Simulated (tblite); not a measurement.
## Run report: C₆H₉ClOSi, geometry relaxation

C₆H₉ClOSi, SMILES C=CCOC1=C([SiH2]Cl)C1, computed with GFN2-xTB geometry optimisation, gas phase (tblite 0.8.0).

It belongs to a series of runs on one base structure; here: H on C replaced by vinyl.

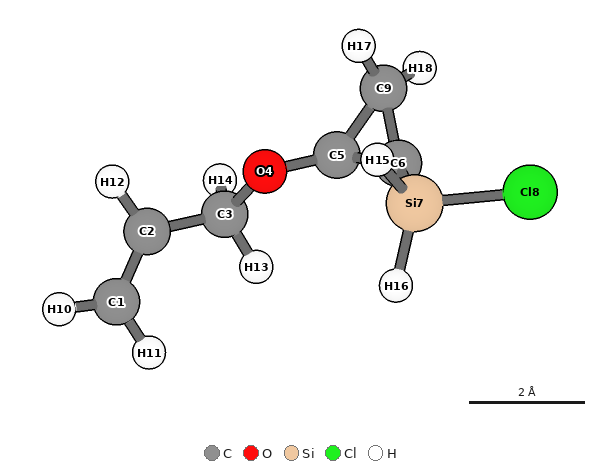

The starting structure (ball-and-stick view, seen at a tilt; atoms are numbered from 1 in the order of the input).

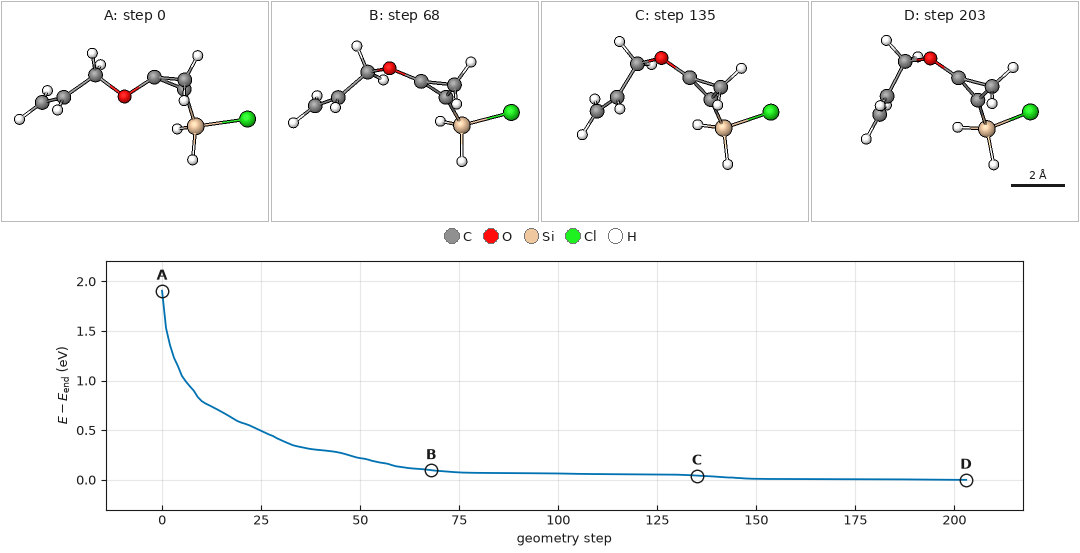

Frames of the relaxation (ball-and-stick view, seen at a tilt) above the curves, on which the letters mark them (steps are counted from 0).

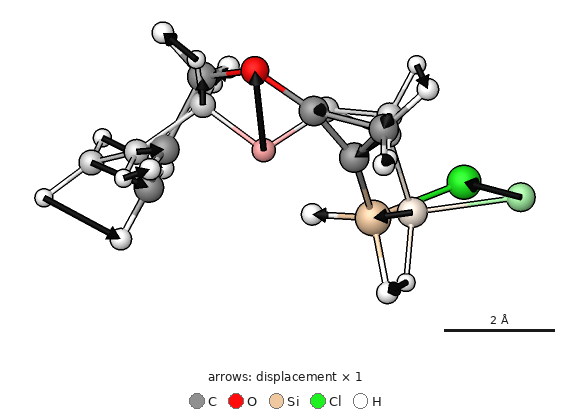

Start (faint) and end (solid) with the displacements as black arrows, at true length (ball-and-stick view, seen at a tilt). The two geometries are laid on each other by the best rigid fit. The energy falls by 1.906 eV in 203 geometry steps. Largest force component: 3.6 eV/Å at the start, 0.006 eV/Å at the end. H10 moves most after the best rigid fit: 1.60 Å. Largest moves by element: H 1.60 Å, O 1.59 Å, Cl 1.29 Å, C 1.15 Å, Si 0.74 Å. Among the contacts that change: C6–C9 1.428 → 1.534 Å, C6–Si7 1.758 → 1.842 Å, O4–C5 1.360 → 1.317 Å, Si7–H15 1.494 → 1.461 Å. Among the angles that change: O4–C5–C6 121.9° → 151.9°, C5–C6–Si7 134.6° → 153.3°, O4–C5–C9 128.9° → 141.7°. (Atoms are counted from 1 in the order of the input.)

These pictures come from the run below.

**Input file**
```
{"job": {"kind": "relax", "xc": "GFN2-xTB", "basis": "xTB"}, "charge": 0, "multiplicity": 1}
C      3.250900     0.836300     1.127300
C      2.276200    -0.070000     1.308600
C      1.454100    -0.678600     0.232900
O      0.075300    -0.419400     0.546700
C     -0.716700    -0.948900    -0.424000
C     -1.747300    -0.274300    -0.941200
Si    -2.336400     1.376700    -0.802100
Cl    -3.932700     1.426700    -2.070300
C     -2.038600    -1.520000    -0.306000
H      3.802700     1.231100     1.972800
H      3.481400     1.217400     0.138800
H      2.069300    -0.424300     2.329700
H      1.685000    -0.230700    -0.734400
H      1.635600    -1.756300     0.189100
H     -2.853800     1.715000     0.557500
H     -1.371200     2.397800    -1.257800
H     -2.475900    -1.507400     0.685900
H     -2.266600    -2.364700    -0.945000
```

The first line tells a small driver script what to run in tblite; the rest is the geometry in Å.

Command:
```bash
OMP_NUM_THREADS=1 python <driver script> task.json out
```

**Log**
```
step      E/eV     max force
  0    -752.14423    3.874
  1    -752.52034    1.973
  2    -752.69153    1.406
  3    -752.81851    0.973
  4    -752.90383    0.673
  5    -753.00183    0.910
  6    -753.05841    0.975
  7    -753.10669    0.614
  8    -753.15137    0.544
  9    -753.21468    0.613
 10    -753.25637    0.537
 11    -753.28125    0.364
 12    -753.30041    0.323
 13    -753.32086    0.391
 14    -753.34188    0.434
 15    -753.36384    0.375
 16    -753.38584    0.378
 17    -753.40989    0.566
 18    -753.43511    0.545
 19    -753.45691    0.344
 20    -753.47303    0.320
 21    -753.48551    0.303
 22    -753.49999    0.357
 23    -753.51857    0.407
 24    -753.53755    0.357
 25    -753.55533    0.307
 26    -753.57372    0.313
 27    -753.59293    0.446
 28    -753.60846    0.570
 29    -753.63100    0.385
 30    -753.64968    0.365
 31    -753.66715    0.320
 32    -753.68338    0.371
 33    -753.70070    0.324
 34    -753.71097    0.373
 35    -753.71912    0.204
 36    -753.72682    0.198
 37    -753.73585    0.213
 38    -753.74174    0.144
 39    -753.74641    0.152
 40    -753.74991    0.145
 41    -753.75412    0.173
 42    -753.75837    0.169
 43    -753.76332    0.218
 44    -753.76953    0.227
 45    -753.77750    0.248
 46    -753.78744    0.280
 47    -753.79951    0.359
 48    -753.81219    0.389
 49    -753.82326    0.264
 50    -753.83139    0.232
 51    -753.83667    0.376
 52    -753.84586    0.310
 53    -753.85813    0.201
 54    -753.86684    0.237
 55    -753.87545    0.227
 56    -753.88133    0.282
 57    -753.88849    0.252
 58    -753.90153    0.219
 59    -753.91267    0.261
 60    -753.91878    0.176
 61    -753.92469    0.146
 62    -753.92996    0.182
 63    -753.93458    0.138
 64    -753.93752    0.143
 65    -753.94005    0.140
 66    -753.94334    0.127
 67    -753.94822    0.162
 68    -753.95337    0.195
 69    -753.95741    0.165
 70    -753.96064    0.123
 71    -753.96387    0.131
 72    -753.96706    0.126
 73    -753.97006    0.115
 74    -753.97276    0.125
 75    -753.97512    0.150
 76    -753.97697    0.097
 77    -753.97808    0.085
 78    -753.97878    0.096
 79    -753.97931    0.065
 80    -753.97986    0.068
 81    -753.98023    0.032
 82    -753.98048    0.033
 83    -753.98071    0.033
 84    -753.98102    0.043
 85    -753.98141    0.048
 86    -753.98177    0.048
 87    -753.98201    0.031
 88    -753.98218    0.026
 89    -753.98233    0.026
 90    -753.98253    0.037
 91    -753.98281    0.044
 92    -753.98314    0.049
 93    -753.98342    0.044
 94    -753.98365    0.033
 95    -753.98390    0.039
 96    -753.98425    0.048
 97    -753.98468    0.058
 98    -753.98511    0.046
 99    -753.98549    0.049
100    -753.98590    0.052
101    -753.98645    0.056
102    -753.98719    0.078
103    -753.98802    0.075
104    -753.98886    0.077
105    -753.98966    0.071
106    -753.99036    0.065
107    -753.99091    0.075
108    -753.99133    0.053
109    -753.99166    0.054
110    -753.99191    0.051
111    -753.99211    0.049
112    -753.99229    0.029
113    -753.99246    0.032
114    -753.99264    0.043
115    -753.99291    0.049
116    -753.99321    0.038
117    -753.99348    0.038
118    -753.99373    0.033
119    -753.99393    0.028
120    -753.99408    0.026
121    -753.99418    0.023
122    -753.99427    0.023
123    -753.99440    0.026
124    -753.99456    0.047
125    -753.99476    0.036
126    -753.99501    0.047
127    -753.99538    0.050
128    -753.99593    0.065
129    -753.99676    0.077
130    -753.99794    0.081
131    -753.99938    0.156
132    -754.00002    0.128
133    -754.00253    0.118
134    -754.00500    0.116
135    -754.00830    0.105
136    -754.00989    0.116
137    -754.01153    0.102
138    -754.01331    0.107
139    -754.01561    0.150
140    -754.01855    0.133
141    -754.02166    0.162
142    -754.02412    0.146
143    -754.02669    0.114
144    -754.02683    0.253
145    -754.03072    0.144
146    -754.03231    0.110
147    -754.03550    0.124
148    -754.03728    0.105
149    -754.03895    0.124
150    -754.03966    0.076
151    -754.04029    0.058
152    -754.04083    0.053
153    -754.04111    0.068
154    -754.04134    0.041
155    -754.04152    0.029
156    -754.04170    0.026
157    -754.04181    0.020
158    -754.04189    0.024
159    -754.04198    0.031
160    -754.04209    0.033
161    -754.04220    0.031
162    -754.04232    0.022
163    -754.04243    0.024
164    -754.04254    0.025
165    -754.04263    0.025
166    -754.04272    0.023
167    -754.04281    0.021
168    -754.04289    0.021
169    -754.04297    0.021
170    -754.04306    0.027
171    -754.04317    0.028
172    -754.04328    0.023
173    -754.04337    0.018
174    -754.04343    0.021
175    -754.04348    0.024
176    -754.04355    0.022
177    -754.04365    0.024
178    -754.04376    0.023
179    -754.04388    0.019
180    -754.04399    0.022
181    -754.04410    0.025
182    -754.04421    0.026
183    -754.04434    0.031
184    -754.04452    0.066
185    -754.04475    0.038
186    -754.04508    0.041
187    -754.04549    0.036
188    -754.04588    0.034
189    -754.04627    0.041
190    -754.04680    0.058
191    -754.04711    0.090
192    -754.04774    0.149
193    -754.04814    0.057
194    -754.04849    0.051
195    -754.04885    0.069
196    -754.04917    0.056
197    -754.04948    0.032
198    -754.04961    0.024
199    -754.04971    0.034
200    -754.04975    0.032
201    -754.04981    0.023
202    -754.04984    0.012
203    -754.04986    0.008
```

**Trajectory as extended XYZ (Å, eV, eV/Å), 6 of the 204 frames kept, from step=0 to step=203**
```
18
Properties=species:S:1:pos:R:3:forces:R:3 step=0 energy=-752.14423
C     3.2509    0.8363    1.1273   -1.0160  -0.7280   0.1140
C     2.2762   -0.0700    1.3086    1.3580   0.7680   0.7120
C     1.4541   -0.6786    0.2329    0.0600   0.3010   0.5660
O     0.0753   -0.4194    0.5467    1.6980  -0.9740  -0.7490
C    -0.7167   -0.9489   -0.4240    0.1320   1.7830   1.2190
C    -1.7473   -0.2743   -0.9412    0.9770   0.3870  -1.5240
Si   -2.3364    1.3767   -0.8021   -1.3930   3.1280  -0.2110
Cl   -3.9327    1.4267   -2.0703    0.0160   0.1640   0.0930
C    -2.0386   -1.5200   -0.3060   -1.1700  -3.6310   0.6730
H     3.8027    1.2311    1.9728   -0.0950  -0.0910  -0.3250
H     3.4814    1.2174    0.1388    0.0350  -0.0700   0.2700
H     2.0693   -0.4243    2.3297   -0.0230   0.1550  -0.5980
H     1.6850   -0.2307   -0.7344    0.0930   0.0580  -0.1820
H     1.6356   -1.7563    0.1891   -0.0280  -0.1980  -0.0260
H    -2.8538    1.7150    0.5575    0.2110  -0.1860  -0.4140
H    -1.3712    2.3978   -1.2578   -0.1300  -0.2530   0.1190
H    -2.4759   -1.5074    0.6859   -0.5220  -0.2940  -0.0170
H    -2.2666   -2.3647   -0.9450   -0.2020  -0.3180   0.2800
18
Properties=species:S:1:pos:R:3:forces:R:3 step=41 energy=-753.75412
C     3.2798    0.8122    1.0697   -0.0130   0.0080   0.0160
C     2.3581   -0.0881    1.3557   -0.0180   0.0000  -0.0260
C     1.4896   -0.6967    0.2958    0.0200   0.0340  -0.0300
O     0.2718   -1.2468    0.7953    0.0570  -0.1610   0.0300
C    -0.8652   -0.9042    0.2170   -0.0560  -0.0900  -0.0030
C    -1.6979   -0.0579   -0.3370    0.0030  -0.0400  -0.0580
Si   -2.4028    1.5677   -0.8554   -0.0060   0.0230   0.0280
Cl   -3.7958    1.0954   -2.2396   -0.0330   0.0780  -0.0400
C    -2.1128   -1.5392   -0.2823   -0.0260   0.0250   0.0150
H     3.9761    1.1838    1.7994   -0.0720   0.0410   0.0780
H     3.3867    1.2044    0.0710    0.0300  -0.0230   0.0020
H     2.2290   -0.4887    2.3511    0.0140   0.0060  -0.0320
H     1.2925    0.0219   -0.5052   -0.0560   0.0270  -0.0150
H     2.0413   -1.5518   -0.1276   -0.0230   0.0320  -0.0690
H    -3.0769    2.2430    0.2602    0.0620  -0.0590  -0.0820
H    -1.3975    2.4348   -1.4678    0.0150  -0.0170   0.0070
H    -2.8834   -1.8583    0.4096    0.0760   0.0280   0.0590
H    -2.1012   -2.1252   -1.2014    0.0260   0.0880   0.1200
18
Properties=species:S:1:pos:R:3:forces:R:3 step=81 energy=-753.98023
C     3.0397    0.8655    1.2288    0.0090  -0.0090  -0.0070
C     2.1000   -0.0595    1.1973   -0.0190  -0.0030  -0.0060
C     1.4813   -0.5761   -0.0716   -0.0270  -0.0080   0.0000
O     0.4661   -1.5434    0.1940    0.0130   0.0050  -0.0140
C    -0.7751   -1.1451    0.0182    0.0040   0.0080   0.0170
C    -1.6605   -0.2377   -0.3293    0.0000   0.0000  -0.0080
Si   -2.1157    1.4620   -0.8729    0.0160   0.0270   0.0010
Cl   -3.4794    1.3725   -2.3636    0.0180  -0.0200   0.0140
C    -2.1721   -1.6163    0.1049    0.0230  -0.0030   0.0050
H     3.4765    1.2054    2.1508   -0.0270  -0.0080   0.0150
H     3.4185    1.3166    0.3268   -0.0040   0.0100  -0.0100
H     1.7258   -0.5162    2.1021   -0.0010   0.0010   0.0110
H     1.0595    0.2479   -0.6582    0.0090   0.0030  -0.0200
H     2.2398   -1.0872   -0.6756    0.0010  -0.0170  -0.0050
H    -2.7108    2.2459    0.2085    0.0000  -0.0170  -0.0020
H    -0.9086    2.1091   -1.3916   -0.0120   0.0260  -0.0110
H    -2.6362   -1.7306    1.0784   -0.0160  -0.0120   0.0210
H    -2.5577   -2.3065   -0.6386    0.0120   0.0180   0.0010
18
Properties=species:S:1:pos:R:3:forces:R:3 step=122 energy=-753.99427
C     2.8877    0.8925    1.2382    0.0090   0.0050  -0.0040
C     2.0055   -0.0815    1.1311   -0.0100   0.0000  -0.0050
C     1.5685   -0.6847   -0.1747   -0.0200  -0.0090   0.0050
O     0.5123   -1.6212    0.0130   -0.0100  -0.0050   0.0110
C    -0.7117   -1.1385   -0.0350   -0.0130  -0.0050   0.0010
C    -1.5773   -0.1774   -0.2648    0.0050  -0.0050   0.0040
Si   -2.0926    1.5064   -0.8080    0.0130  -0.0080  -0.0040
Cl   -3.4188    1.3112   -2.3263    0.0050   0.0040   0.0080
C    -2.1154   -1.5460    0.1754    0.0100   0.0120  -0.0110
H     3.1854    1.2830    2.1949   -0.0040   0.0080   0.0000
H     3.3536    1.3325    0.3723   -0.0020   0.0140  -0.0050
H     1.5487   -0.5228    2.0059   -0.0030   0.0000   0.0030
H     1.2568    0.0971   -0.8774    0.0030  -0.0040  -0.0190
H     2.3891   -1.2588   -0.6193   -0.0050   0.0060   0.0010
H    -2.7669    2.2310    0.2663    0.0030   0.0040   0.0050
H    -0.9369    2.2424   -1.3199    0.0150  -0.0060   0.0170
H    -2.4923   -1.6704    1.1854   -0.0060   0.0000  -0.0040
H    -2.6045   -2.1883   -0.5487    0.0100  -0.0100  -0.0020
18
Properties=species:S:1:pos:R:3:forces:R:3 step=162 energy=-754.04232
C     2.2907    1.2191    0.8066   -0.0040  -0.0070   0.0080
C     1.7303    0.0370    0.9736   -0.0010  -0.0020  -0.0120
C     1.6402   -1.0056   -0.1019    0.0180   0.0070  -0.0040
O     0.5271   -1.8798    0.0637    0.0050   0.0050   0.0020
C    -0.6550   -1.3019   -0.0111   -0.0090  -0.0180   0.0030
C    -1.4212   -0.2467   -0.1616   -0.0080   0.0100  -0.0040
Si   -1.7016    1.5565   -0.4074   -0.0080   0.0030  -0.0190
Cl   -2.7796    1.8324   -2.1000    0.0090   0.0010   0.0100
C    -2.0987   -1.6094    0.0283   -0.0060  -0.0090   0.0120
H     2.3583    1.9313    1.6100    0.0020   0.0000  -0.0080
H     2.7179    1.5156   -0.1372   -0.0140   0.0070   0.0040
H     1.3082   -0.2526    1.9263    0.0100  -0.0140  -0.0140
H     1.5944   -0.5338   -1.0917    0.0030   0.0120   0.0130
H     2.5146   -1.6650   -0.0643   -0.0120  -0.0080   0.0110
H    -2.4778    2.1237    0.6933    0.0010   0.0010   0.0010
H    -0.4147    2.2283   -0.5750    0.0040   0.0070   0.0010
H    -2.5716   -1.8468    0.9757    0.0050   0.0090   0.0050
H    -2.5701   -2.0960   -0.8189    0.0050  -0.0050  -0.0080
18
Properties=species:S:1:pos:R:3:forces:R:3 step=203 energy=-754.04986
C     2.1768    1.2047    0.8992    0.0030  -0.0030  -0.0040
C     1.8522   -0.0678    1.0184    0.0000   0.0060  -0.0010
C     1.6482   -0.9947   -0.1421    0.0000  -0.0020   0.0040
O     0.5306   -1.8614    0.0529   -0.0050   0.0010  -0.0010
C    -0.6484   -1.2759   -0.0009    0.0010   0.0020  -0.0010
C    -1.4110   -0.2222   -0.1803    0.0040   0.0010   0.0040
Si   -1.6926    1.5666   -0.5153    0.0040   0.0020   0.0020
Cl   -2.7440    1.7613   -2.2353    0.0010   0.0010  -0.0010
C    -2.0920   -1.5662    0.1071    0.0040   0.0000  -0.0020
H     2.3312    1.8341    1.7577    0.0010  -0.0010   0.0040
H     2.3174    1.6654   -0.0647   -0.0050  -0.0030   0.0050
H     1.7144   -0.5244    1.9893    0.0020   0.0050  -0.0060
H     1.5217   -0.4266   -1.0714    0.0020  -0.0040   0.0020
H     2.5043   -1.6710   -0.2414   -0.0060   0.0020  -0.0010
H    -2.4828    2.1855    0.5465    0.0000  -0.0030  -0.0010
H    -0.4072    2.2383   -0.6986   -0.0020  -0.0010  -0.0010
H    -2.5314   -1.7453    1.0829    0.0000  -0.0010  -0.0010
H    -2.5961   -2.0940   -0.6956   -0.0020  -0.0030   0.0020
```

**Results in brief**

| quantity | value |
| --- | --- |
| outcome | converged |
| total energy | −754.0499 eV |
| hardware | 1 CPU thread, shared host |
| wall time | 1.7 s |
| peak memory | 0.18 GiB |

Hardware: one thread of Arm Neoverse V2. The machine was shared with other jobs.
